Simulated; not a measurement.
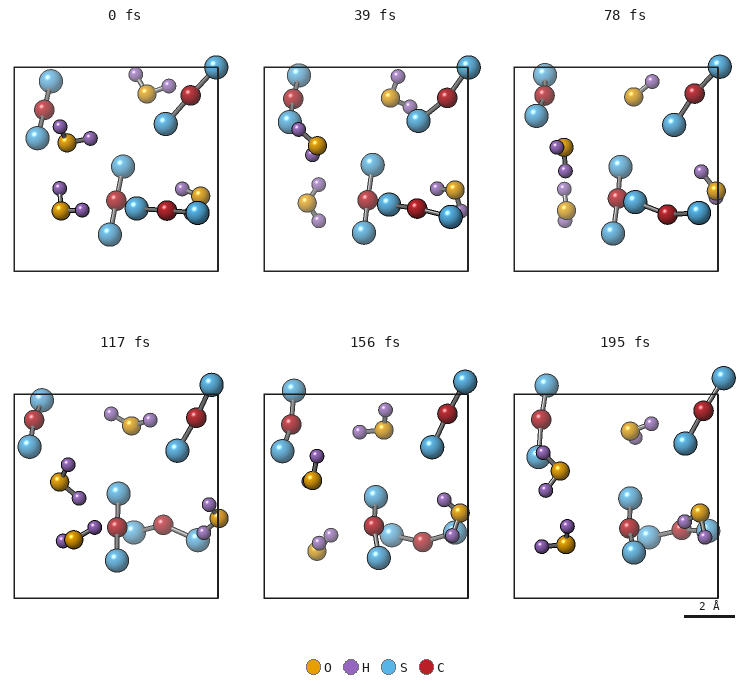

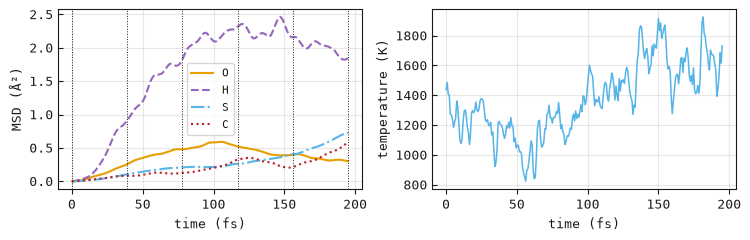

Molecular dynamics of a periodic cell with 4 H2O + 4 CS2 at 1.093 g/cm³, 195 fs long. Frames and the history of the run. The picture is a ball-and-stick view of the simulation cell, seen along the a axis. Atoms that leave the cell re-enter on the other side.

Method: DFT PBE-D3(BJ), scalar-relativistic, plane waves, PAW. Run with plane-wave cutoff 420 eV; k-point mesh 1 × 1 × 1; Fermi-Dirac smearing 0.02 eV; low-accuracy preset; Langevin thermostat (NVT); set temperature 1500 K; time step 0.75 fs; H given the mass 2.014 u; friction 0.02 per fs.

Input
```yaml
accuracy: low
crystal:
  lattice:
    - [8.301031, 0.0, 0.0]
    - [0.0, 8.301031, 0.0]
    - [0.0, 0.0, 8.301031]
  atoms:
    - { symbol: O, position: [0.50308798, 0.91131283, 0.36442154] }
    - { symbol: H, position: [0.56972971, 0.86499186, 0.27922066] }
    - { symbol: H, position: [0.43627274, 0.82113725, 0.39950618] }
    - { symbol: O, position: [0.86810105, 0.25561791, 0.6257285] }
    - { symbol: H, position: [0.94829566, 0.22147264, 0.70502752] }
    - { symbol: H, position: [0.85526512, 0.37015902, 0.64717616] }
    - { symbol: O, position: [0.15261172, 0.64765415, 0.86564528] }
    - { symbol: H, position: [0.17595276, 0.75555641, 0.90445746] }
    - { symbol: H, position: [0.11128763, 0.59283394, 0.96080445] }
    - { symbol: O, position: [0.97758401, 0.22673483, 0.2916353] }
    - { symbol: H, position: [1.0341393, 0.33014741, 0.29590665] }
    - { symbol: H, position: [0.93406726, 0.21920562, 0.40191792] }
    - { symbol: S, position: [0.17187574, 0.17637945, 0.92785037] }
    - { symbol: C, position: [0.29473757, 0.14392264, 0.78755718] }
    - { symbol: S, position: [0.41643661, 0.11064468, 0.64855797] }
    - { symbol: S, position: [0.31132215, 0.53065957, 0.50920176] }
    - { symbol: C, position: [0.3923175, 0.49744043, 0.34225718] }
    - { symbol: S, position: [0.47294641, 0.46584684, 0.17533619] }
    - { symbol: S, position: [0.76121023, 0.98781068, 0.99610698] }
    - { symbol: C, position: [0.73146949, 0.86209535, 0.8585859] }
    - { symbol: S, position: [0.7018585, 0.73982398, 0.7182959] }
    - { symbol: S, position: [1.10422932, 0.89595048, 0.2820733] }
    - { symbol: C, position: [0.99241759, 0.74604348, 0.29346987] }
    - { symbol: S, position: [0.87554375, 0.59749966, 0.30398407] }
basis:
  ecutwfc: 420.0
kpoints:
  mp_grid: { grid: [1, 1, 1] }
hamiltonian:
  xc: pbe
  dispersion: d3bj
scf:
  occupations: { method: fermi_dirac, width: 0.02 }
  lower_state_search: "off"
md:
  timestep: 0.75
  n_steps: 260
  ensemble: nvt_langevin
  temperature: 1500.0
  initial_velocities: maxwell_boltzmann
  seed: 701599
  friction: 0.02
  masses: [{ species: H, mass: 2.014 }]
```

Run as
```bash
dft run input.yaml --threads 1 --pin off --max-ram 3072MiB --backend cpu --events-out ev --progress --plain --runs-dir out
```

Q: What happens in this trajectory?

A: Root-mean-square distances from the starting positions over the second half, with the common drift of all atoms taken out: H 1.47 Å, O 0.65 Å, S 0.63 Å, C 0.56 Å. The heavy atoms stay within a fraction of a molecule's size of their starting places, while the hydrogen atoms travel further, as molecules turn; so short a run doesn't tell a liquid from a solid. Over the second half the temperature averages 1562 K (spread ±158 K). The potential energy in the second half lies on average 134 meV per atom above the first frame.

Limits of the set-up: the program's low-accuracy preset was used; masses were changed (H 2.014 u), which shifts the vibrations; the periodic images lie only 8.3 Å apart, so the values are limited by the cell's size.

The run took about 9 core-minutes on a shared host.
